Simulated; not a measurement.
# Quasiparticle gap of SnS2/SnS2 (1T bilayer)

Aim: the quasiparticle gap of SnS2/SnS2 (1T bilayer), starting from LDA.

Program: an electronic-structure code. Level of theory: LDA, then G0W0 on it, plane waves, PAW. Results are calculated unless marked as measured.

### 1. The structure

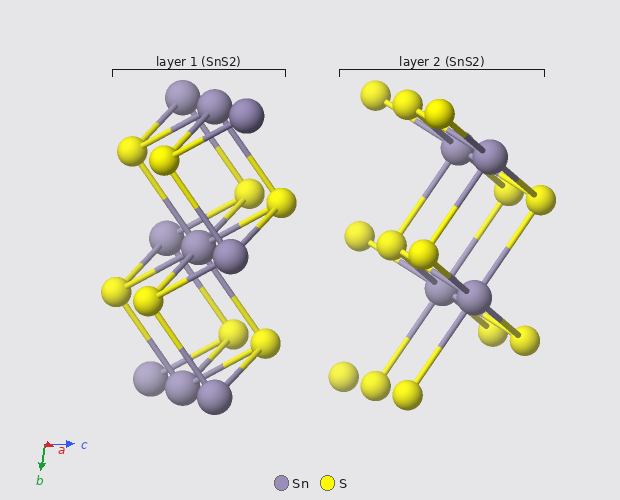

Start, viewed from the side, with the c axis across the page; tin purple, sulfur yellow. 2×2×1 cells are drawn. Bonds to atoms that aren't drawn are left out. Some periodic images of atoms are drawn too.

The cell holds 6 atoms: 2 Sn and 4 S. Its edges and angles: a = 3.627 Å, b = 3.627 Å, c = 40.500 Å, α = 90.0°, β = 90.0°, γ = 120.0°. Regions: layer 1 (SnS2), 3 atoms (1 Sn and 2 S); layer 2 (SnS2), 3 atoms (1 Sn and 2 S). Vacuum lies along c.

Structure file:

```cif
data_structure
_symmetry_space_group_name_H-M 'P 1'
_symmetry_Int_Tables_number 1
_cell_length_a 3.6265
_cell_length_b 3.6265
_cell_length_c 40.5000
_cell_angle_alpha 90.000
_cell_angle_beta 90.000
_cell_angle_gamma 120.000
_cell_volume 461.29
loop_
_atom_site_label
_atom_site_type_symbol
_atom_site_fract_x
_atom_site_fract_y
_atom_site_fract_z
_atom_site_occupancy
Sn1 Sn 0.00000 0.00000 0.42946 1
S2 S 0.33333 0.66667 0.46573 1
S3 S 0.66667 0.33333 0.39338 1
Sn4 Sn 0.66667 0.33333 0.57048 1
S5 S 0.33333 0.66667 0.60662 1
S6 S 0.00000 0.00000 0.53424 1
```

The structure was relaxed with LDA. The runs that relaxed it are not among those shown. The Coulomb interaction is cut off across the vacuum.

The logs state that the PAW files were generated under PBE.

### 2. Bands along the symmetry lines

Levels along a band path and on the mesh show where this functional puts the band edges.

This step: DFT, LDA, plane waves, PAW; PAW set soft_1.

Contents of input.yaml:

```yaml
crystal:
  lattice:
    - [3.6265353099, 0.0, 0.0]
    - [-1.813267655, 3.1406717061, 0.0]
    - [0.0, 0.0, 40.5]
  atoms:
    - { symbol: Sn, position: [0.0, 0.0, 0.4294629998] }
    - { symbol: S, position: [0.3333333333, 0.6666666667, 0.4657280877] }
    - { symbol: S, position: [0.6666666667, 0.3333333333, 0.393378664] }
    - { symbol: Sn, position: [0.6666666667, 0.3333333333, 0.5704848011] }
    - { symbol: S, position: [0.3333333333, 0.6666666667, 0.606621336] }
    - { symbol: S, position: [0.0, 0.0, 0.5342433797] }
  periodic: [true, true, false]
kpoints:
  mp_grid: { grid: [6, 6, 1] }
  band_path:
    path:
      - [0, 0, 0]
      - [0.5, 0, 0]
      - [0.3333333333333, 0.3333333333333, 0]
      - [0, 0, 0]
    npoints: 10
hamiltonian:
  xc: lda
  pseudopotentials: { kind: paw, paw: { folder: soft_1 }, xc_functional: pbe }
scf:
  occupations: { method: fermi_dirac, width: 0.02 }
  n_extra_bands: 6
output:
  eigenvalues: true
  write_density: true
  write_potential: true
  elf: true
  volumetric_format: npy
```

Started as:

```bash
> dft run input.yaml --threads 4 --pin off --max-ram 17510MiB --backend cpu --events-out ev --progress --plain --runs-dir out
```

Numbers of over 12 decimals in the logs are rounded to 6 here.

The program printed:

```text
scf.n_extra_bands = 6 over 26 filled bands (N_el = 52.0): the run solves 32 bands
Engine: dft, aarch64-unknown-linux-gnu
Pseudopotentials: kind: paw
Pseudopotential: Sn, paw, valence charge 14, recommended cutoff 420 eV (normal), soft_1/Sn.paw
Pseudopotential: S, paw, valence charge 6, recommended cutoff 420 eV (normal), soft_1/S.paw
Functional definition: SPW92
  exchange = slater_x
  correlation = pw_c
Crystal: 6 atoms, lattice volume = 461.285 Å³
Basis set: ecut = 420 eV, 8871 PW (Γ)
Bands: 32, of which v1, the nominal top of the filled ones, is band 26 counted from 1 (25 counted from 0)
Symmetry: 6 space group operations
Space group: P3m1 (ITA 156), of the structure as read, at distance tolerance 7.7e-5 Å
k-points: 7 of 36 (time reversal used)
Non-local potential: Sn, projectors of the file, l = 0: 2, l = 1: 2, l = 2: 2, l = 3: 1
Non-local potential: S, projectors of the file, l = 0: 2, l = 1: 2, l = 2: 1
PAW form: soft (Blöchl's): semilocal exchange-correlation on the pseudo side does not see the compensation charge
PAW frozen core: Sn, regenerated for the run's functional, and the local potential with it (the file was generated under x = pbe(κ = 0.804, μ = 0.219515), c = pbe(β = 0.066725))
PAW frozen core: S, regenerated for the run's functional, and the local potential with it (the file was generated under x = pbe(κ = 0.804, μ = 0.219515), c = pbe(β = 0.066725))
PAW one-centre angular grid: Sn, 590 points (default); XC on 64 Gauss nodes
PAW one-centre angular grid: S, 110 points (default); XC on 64 Gauss nodes
Initial density: superposition of atomic densities (neutral atoms: chi_scale 0, normalization atom)
Initial wavefunctions: pseudopotential atomic-orbital guess
Functional: x = slater, c = lda
SCF iter   1: F=—  HF=-15240.587498 eV  |F-HF|=—  |Δ(HF+E_count)|=         —  Δρ=2.06e-2  dr2=2.97e0  ethr=3.10e-3  ⟨swp⟩=19.6  Hψ=1934  notcnv=0
preconditioner: auto → Resta (q_TF=auto, 1.896 Å⁻¹)  ε∞=1.7  [insulator: Δε(μ)=1.799 eV  Ē_g=15.139 eV  σ=0.020 eV  W_gap=1.00  n_scr=24 (ndim 8)  ℏωp=12.5 eV  f_vac=0.694  D(μ)=0.00/eV (n_scr^D=0)  ε∞_Penn≈1.7  vacuum switching on, ρ_ref=1.7e-2 e/Å³]
SCF iter   2: F=—  HF=-15239.645851 eV  |F-HF|=—  |Δ(HF+E_count)|=   9.42e-1  Δρ=8.14e-3  dr2=2.61e-1  ethr=3.10e-3  ⟨swp⟩=4.9  Hψ=608  notcnv=0  defer=12
SCF iter   3: F=—  HF=-15239.593900 eV  |F-HF|=—  |Δ(HF+E_count)|=   5.20e-2  Δρ=3.83e-3  dr2=6.14e-2  ethr=5.02e-4  ⟨swp⟩=3.9  Hψ=434  notcnv=0  defer=12
SCF iter   4: F=—  HF=-15239.596717 eV  |F-HF|=—  |Δ(HF+E_count)|=   2.82e-3  Δρ=1.91e-3  dr2=1.12e-1  ethr=1.18e-4  ⟨swp⟩=4.7  Hψ=490  notcnv=0  defer=12
SCF iter   5: F=—  HF=-15239.584923 eV  |F-HF|=—  |Δ(HF+E_count)|=   1.18e-2  Δρ=8.27e-4  dr2=9.65e-3  ethr=1.18e-4  ⟨swp⟩=4.0  Hψ=350  notcnv=0  defer=12
SCF iter   6: F=—  HF=-15239.583974 eV  |F-HF|=—  |Δ(HF+E_count)|=   9.49e-4  Δρ=2.07e-4  dr2=6.25e-4  ethr=1.86e-5  ⟨swp⟩=2.9  Hψ=347  notcnv=0  defer=12
SCF iter   7: F=—  HF=-15239.584013 eV  |F-HF|=—  |Δ(HF+E_count)|=   3.81e-5  Δρ=1.09e-4  dr2=2.95e-4  ethr=1.20e-6  ⟨swp⟩=3.3  Hψ=446  notcnv=0  defer=12
SCF iter   8: F=—  HF=-15239.583983 eV  |F-HF|=—  |Δ(HF+E_count)|=   2.91e-5  Δρ=4.65e-5  dr2=7.83e-6  ethr=5.68e-7  ⟨swp⟩=2.4  Hψ=263  notcnv=0  defer=12
SCF iter   9: F=—  HF=-15239.584084 eV  |F-HF|=—  |Δ(HF+E_count)|=   1.01e-4  Δρ=1.28e-5  dr2=6.18e-7  ethr=1.51e-8  ⟨swp⟩=3.1  Hψ=515  notcnv=0  defer=12
SCF iter  10: F=-15239.584084 eV  HF=-15239.584084 eV  |F-HF|=2.86e-8  |Δ(HF+E_count)|=   2.77e-8  Δρ=3.99e-6  dr2=7.46e-8  ethr=1.92e-10  ⟨swp⟩=18.3  Hψ=1202  notcnv=0
SCF 1 converged in 10 iterations: F = -15239.584084 eV  dr2 = 7.46e-8
  greatest PAW one-centre occupation: 0.995 electrons in one spin orbital (limit 2), on the Sn atom at site 0 (counted from 0), in its partial waves of l = 2
NSCF: frozen V_eff on 31 k-points
WARN: The output density's exchange-correlation potential varies sharply where the density is thin. Do not read a vacuum level from v_tot or v_xc, or from such a field of the output density. On a cell that repeats whose density bears no net charge and no dipole along the vacuum's axis use v_es (v_loc + v_h of the components); under efield.dipole_correction with no amplitude use v_es + v_field, which holds any externa [...]
SCF converged after 10 iterations
Free energy (F): -15239.584084 eV
Harris-Foulkes:  -15239.584084 eV  (|F-HF|=2.86e-8)
Internal energy: -15239.584084 eV  (E = F + TS)
E sigma→0 (E₀):  -15239.584084 eV
Fermi energy:    -6.173649 eV
--- Per-component energies (eV) ---
  E_band       = -928.075656
  E_kinetic    = 764.208958
  E_local      = -144861.002497  (includes V_loc(G=0)·N_el)
  E_nonlocal   = 442.664891
  E_hartree    = 71958.718106
  E_xc         = -601.523623
  E_vxc        = -492.806386  (∫ρ·V_xc dr)
  E_paw        = -10763.026950  (= ΣΔE_a)
  E_vpaw       = -698.586633  (= ΣTr[D̂ρ^β])
  E_aug_tail   = 0.000561  (compensation charges beyond the density's cutoff)
  E_ewald      = 67818.913898
  E_core_change = 1.462573  (= ΣΔE_core)
  E_smearing   = -0.000000  (= −TS)
  E_closure    = 0.000000  (closes the sum)
  Σ components = -15239.584084   (vs F -15239.584084, Δ=0.00e0)
--- Band table (eV; the first three rows and the last of 7) ---
  k-point 0: bands = [... 22 lower, -7.0510, -7.0510, -6.9491, -6.9491, -4.6884, -3.9629, -3.2589, -3.1581, ... 2 higher]
  k-point 1: bands = [... 22 lower, -7.8767, -7.0386, -6.9977, -6.8388, -3.9907, -3.8813, -2.3629, -2.1823, ... 2 higher]
  k-point 2: bands = [... 22 lower, -7.7041, -7.2014, -7.1576, -6.9740, -5.0190, -4.7653, -2.1785, -1.9806, ... 2 higher]
  k-point 6: bands = [... 22 lower, -7.9692, -7.6668, -7.6448, -7.2767, -4.2838, -4.2046, -1.2129, -0.9306, ... 2 higher]
```

Wall time 10 s (4 threads of Arm Neoverse V1, shared host); peak memory 0.76 GiB; 41 s of CPU time.

This step gave:

```
filled bands                    : 26
gap                             : 1.311 eV
valence top at                  : k = (0.150, 0.000, 0.000)
conduction bottom at            : M
least direct gap                : 1.542 eV
cell height                     : 40.5 Å
thickness between outer atoms   : 8.636 Å
ionisation potential (top face) : 6.851 eV
electron affinity (top face)    : 5.540 eV
```

Over mesh and path the gap is 1.311 eV, from k = (0.150, 0.000, 0.000) to k = (0.500, 0.000, 0.000). The least direct gap found is 1.542 eV, at k = (0.500, 0.000, 0.000). The program's warnings for this run: xc potential rough in thin density.

Electronic bands along the path, in eV, zero at the top of the highest nominally filled band:

| point | band 23 | band 24 | band 25 | band 26 | band 27 | band 28 | band 29 | band 30 |
| --- | --- | --- | --- | --- | --- | --- | --- | --- |
| Γ | -0.21 | -0.21 | -0.11 | -0.11 | 2.15 | 2.87 | 3.58 | 3.68 |
| M | -0.82 | -0.48 | -0.48 | -0.23 | 1.31 | 1.58 | 4.45 | 4.59 |
| K | -1.13 | -0.83 | -0.81 | -0.44 | 2.55 | 2.63 | 5.62 | 5.91 |
| Γ | -0.21 | -0.21 | -0.11 | -0.11 | 2.15 | 2.87 | 3.58 | 3.68 |

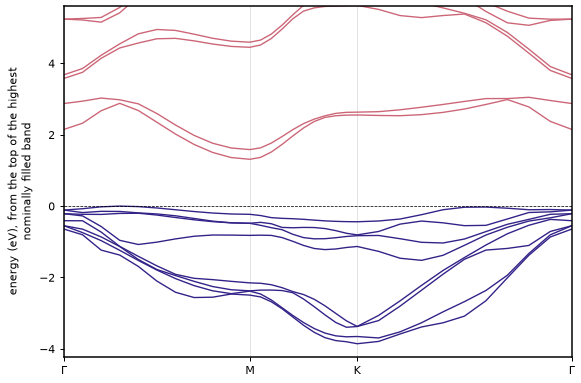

Electronic bands along the path; lines of filled and empty bands in two colours.

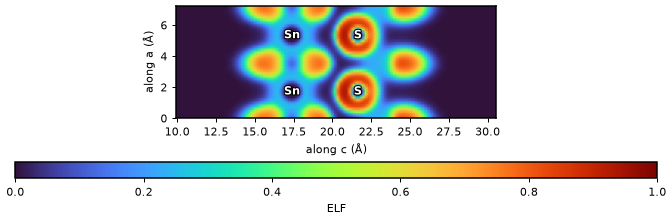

ELF in the ca plane at fractional y = 0.000, with atoms of Sn and S within 0.2 Å of it. It is the smooth field of the valence electrons, not physical close to the nuclei. The map starts off the cell's origin, so that atoms lie inside it. The far vacuum is left out of the map.

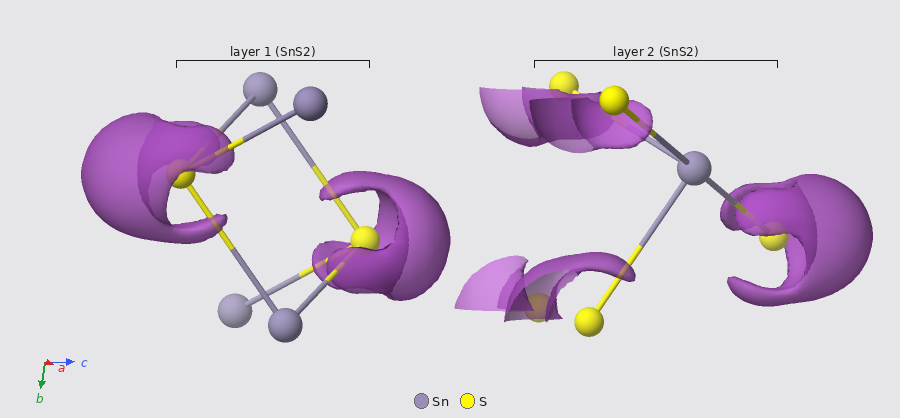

Surface of ELF = 0.85. Bonds to atoms that aren't drawn are left out.

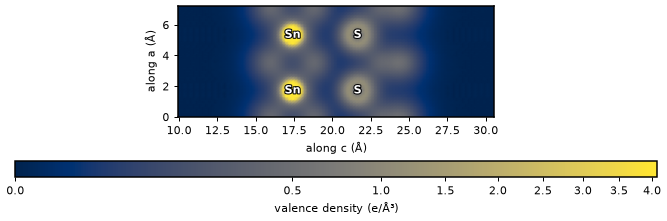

Valence density in the ca plane at fractional y = 0.000, with atoms of Sn and S within 0.2 Å of it. It is the smooth field of the valence electrons, not physical close to the nuclei. The map starts off the cell's origin, so that atoms lie inside it. The colour scale is stretched toward low values. The far vacuum is left out of the map.

### 3. The quasiparticle correction

G0W0 replaces the xc potential by a self-energy built once from the orbitals of the start. Levels are corrected in the window of bands that the input names, at points of the mesh.

This step: G0W0 on LDA, plane waves, PAW; PAW set soft_1.

input.yaml, the sections that differ from step 2:

```yaml
kpoints:
  mp_grid: { grid: [6, 6, 1] }
scf:
  occupations: { method: fixed }
  convergence: { dr2_threshold: 1.0e-10 }
gw:
  n_empty_bands: 680
  ecut_chi: 75.0
  qp_bands: [v2, c2]
  qp_kpoints: band_edges
  screening: { model: contour_deformation }
# crystal, hamiltonian: as in step 2
# output: removed
```

The program printed:

```text
[...]
Crystal: 6 atoms, lattice volume = 461.285 Å³
Basis set: ecut = 420 eV, 8871 PW (Γ)
Bands: 32, of which v1, the nominal top of the filled ones, is band 26 counted from 1 (25 counted from 0)
Symmetry: 6 space group operations
[...]
k-points: 7 of 36 (time reversal used)
[...]
SCF iter   1: F=—  HF=-15240.586813 eV  |F-HF|=—  |Δ(HF+E_count)|=         —  Δρ=2.06e-2  dr2=2.97e0  ethr=3.10e-3  ⟨swp⟩=8.0  Hψ=1258  notcnv=0  defer=28
[...]
SCF iter  13: F=-15239.584084 eV  HF=-15239.584084 eV  |F-HF|=1.06e-10  |Δ(HF+E_count)|=  2.36e-10  Δρ=1.22e-7  dr2=7.60e-11  ethr=1.00e-12  ⟨swp⟩=22.4  Hψ=1942  notcnv=0
SCF 1 converged in 13 iterations: F = -15239.584084 eV  dr2 = 7.60e-11
[...]
NSCF: frozen V_eff on 7 k-points
G₀W₀ screening: q 1/7
[... further progress lines ...]
SCF converged after 13 iterations
Free energy (F): -15239.584084 eV
[...]
Internal energy: -15239.584084 eV  (E = F + TS)
E sigma→0 (E₀):  -15239.584084 eV
Fermi energy:    -6.838809 eV
[...]
--- Band table (eV; the first three rows and the last of 7) ---
  k-point 0: bands = [... 22 lower, -7.0510, -7.0510, -6.9491, -6.9491, -4.6884, -3.9630, -3.2589, -3.1581, ... 2 higher]
  k-point 1: bands = [... 22 lower, -7.8767, -7.0387, -6.9977, -6.8388, -3.9907, -3.8813, -2.3629, -2.1824, ... 2 higher]
  k-point 2: bands = [... 22 lower, -7.7041, -7.2014, -7.1576, -6.9740, -5.0190, -4.7653, -2.1785, -1.9806, ... 2 higher]
  k-point 6: bands = [... 22 lower, -7.9692, -7.6668, -7.6448, -7.2767, -4.2839, -4.2046, -1.2129, -0.9305, ... 2 higher]
--- G₀W₀: contour deformation, 6 samples at zero and on the imaginary axis and 2 off it, 36 q-points, 680 empty bands' worth ---
  eigenvalues of the whole cell's RPA ε∞ on this k-mesh (on a slab, of 1 + 4πα/V) = 1.2351, 3.3353, 3.3353; static W/v taken at q = 0 is 0.464096
  gw.qp_kpoints: band_edges: 7 of 7 stored k-points solved, in 1 pass; an edge of the gap read off the rows below is read off those points alone
    ik  band        ε_KS         Σx   Σc(E_QP)       V_xc       Z   E_QP_lin       E_QP  E_QP is
     0    25     -6.9491   -18.3949     1.8242   -16.2567  0.7323    -7.2655    -7.2632  root
     0    26     -6.9491   -18.3949     1.8242   -16.2567  0.7323    -7.2655    -7.2632  root
     0    27     -4.6884   -11.7284    -3.2552   -15.8546  0.7734    -3.8043    -3.8175  root
     0    28     -3.9630   -11.9571    -3.4356   -16.3000  0.7619    -3.0365    -3.0556  root
     1    25     -6.9977   -18.2579     1.8887   -16.0415  0.7300    -7.3280    -7.3255  root
     1    26     -6.8388   -18.3495     1.8218   -16.2126  0.7332    -7.1561    -7.1539  root
     1    27     -3.9907   -11.6807    -3.5452   -16.1396  0.7531    -3.0566    -3.0770  root
     1    28     -3.8813   -11.8052    -3.5760   -16.2971  0.7500    -2.9443    -2.9654  root
     2    25     -7.1576   -17.9810     2.1564   -15.4267  0.7273    -7.5596    -7.5554  root
     2    26     -6.9740   -18.3059     1.8862   -16.0849  0.7311    -7.3113    -7.3088  root
     2    27     -5.0190   -10.7996    -3.2555   -14.8902  0.7639    -4.1706    -4.1838  root
     2    28     -4.7653   -10.6801    -3.3828   -14.9099  0.7621    -3.9032    -3.9184  root
     3    25     -7.3186   -18.1386     2.0337   -15.7428  0.7244    -7.6844    -7.6808  root
     3    26     -7.0684   -18.3010     1.9260   -16.0303  0.7297    -7.4159    -7.4131  root
     3    27     -5.5263   -10.7470    -3.0447   -14.5767  0.7664    -4.7314    -4.7415  root
     3    28     -5.2540   -10.8260    -3.1687   -14.8039  0.7647    -4.4332    -4.4450  root
     4    25     -7.3860   -17.8086     2.1779   -15.2266  0.7245    -7.7948    -7.7901  root
     4    26     -6.8693   -18.2343     2.0462   -15.8155  0.7307    -7.2452    -7.2420  root
     4    27     -4.1173   -11.7641    -3.4941   -16.1645  0.7483    -3.1897    -3.2111  root
     4    28     -3.9046   -11.8064    -3.6163   -16.3381  0.7435    -2.9643    -2.9891  root
     5    25     -7.3454   -17.8750     2.1819   -15.2886  0.7229    -7.7546    -7.7499  root
     5    26     -7.1452   -18.0665     2.1133   -15.5645  0.7267    -7.5378    -7.5339  root
     5    27     -4.5683   -11.3760    -3.3036   -15.5365  0.7542    -3.6952    -3.7115  root
     5    28     -4.3949   -11.4135    -3.4131   -15.7021  0.7507    -3.5010    -3.5195  root
     6    25     -7.6448   -17.6920     2.3022   -14.9591  0.7148    -8.0825    -8.0755  root
     6    26     -7.2767   -17.9816     2.1549   -15.4291  0.7241    -7.6787    -7.6743  root
     6    27     -4.2839   -11.0931    -3.4704   -15.4416  0.7508    -3.3870    -3.4058  root
     6    28     -4.2046   -11.3174    -3.5233   -15.7259  0.7479    -3.2961    -3.3194  root
```

Elapsed: 20 min, on 4 threads; peak memory 9 GiB; 77 min of CPU time.

This step gave:

- bands summed: 706
- plane waves in the screening matrix: 723
- q-points in the mesh: 36
- G0W0 gap over the corrected points: 2.412 eV
- k of the valence top: 0, 0.1667, 0
- k of the conduction bottom: 0, -0.5, 0
- starting gap on the mesh: 1.312 eV
- Z at the valence top: 0.7332
- Z at the conduction bottom: 0.7664
- least direct G0W0 gap over the corrected points: 2.672 eV

Over all 7 irreducible mesh points the G0W0 gap is 2.412 eV, from k = (0.000, 0.167, 0.000) to k = (0.000, -0.500, 0.000). The LDA gap of this run on the mesh is 1.312 eV. The two states that bound the G0W0 gap lie that far apart at the start, so the correction of the gap is 2.412 − 1.312 = +1.100 eV.

Labels follow the order of the start: v1 is the top filled band, c1 the lowest empty one; levels that stay degenerate share a row, the window can cut a multiplet, doubted levels are not marked in this list, bands outside the window were not corrected, and the list may be a part of the corrected levels. The levels before and after the correction (eV, zero at the valence-band top of each column):

```
           conduction bottom  valence top
Kohn-Sham               1.31         0.00
     G0W0               2.41         0.00
```

```
                    level  occupation  energy (eV)
Kohn-Sham  (0 0.167 0) v2           2       -0.159
Kohn-Sham  (0 0.167 0) v1           2        0.000
Kohn-Sham  (0 0.167 0) c1           0        2.848
Kohn-Sham  (0 0.167 0) c2           0        2.958
Kohn-Sham   (0 -0.5 0) v2           2       -0.480
Kohn-Sham   (0 -0.5 0) v1           2       -0.230
Kohn-Sham   (0 -0.5 0) c1           0        1.312
Kohn-Sham   (0 -0.5 0) c2           0        1.585
     G0W0  (0 0.167 0) v2           2       -0.172
     G0W0  (0 0.167 0) v1           2        0.000
     G0W0  (0 0.167 0) c1           0        4.077
     G0W0  (0 0.167 0) c2           0        4.189
     G0W0   (0 -0.5 0) v2           2       -0.527
     G0W0   (0 -0.5 0) v1           2       -0.259
     G0W0   (0 -0.5 0) c1           0        2.412
     G0W0   (0 -0.5 0) c2           0        2.709
```

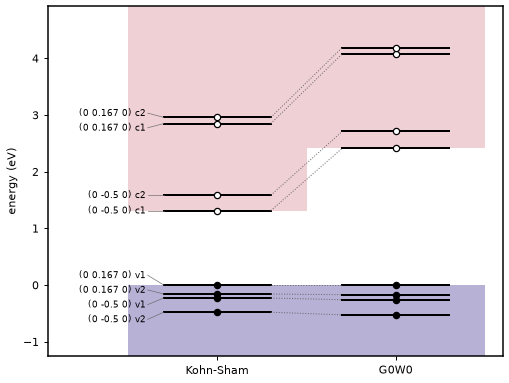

Levels before and after the correction. Shaded: valence and conduction bands. Filled marks are occupied levels, open marks empty ones.

The parts of the quasiparticle energy for the two states that bound the G0W0 gap, in eV on the run's own scale (QP = start + Σx + Σc − Vxc, with Σc at the quasiparticle energy):

```csv
edge,k,band,start,Σx,Σc,Vxc,Z,QP
valence top,"(0.000, 0.167, 0.000)",26,−6.839,−18.349,1.822,−16.213,0.733,−7.154
conduction bottom,"(0.000, -0.500, 0.000)",27,−5.526,−10.747,−3.045,−14.577,0.766,−4.742
```

(Part 1 of 2 ends here.)

[Paths, hosts, dates, memory and timing lines, banners, echoed tables and standing remarks are left out of the program output.]

[Logs are printed without paths, hosts, clocks, repeated set-up lines and the standing remarks that a program may print on its own settings, such as how far it seeks lower states.]

[Runs of the session that timed out or met a known fault of the program may be left out.]

[Cells called generated may have been cut or substituted from an entry of the Crystallography Open Database or the Materials Project.]

[Hosts, paths, dates, database ids (printed as entryN), source tags and the programs' standing remarks are cut or masked in the printed files.]
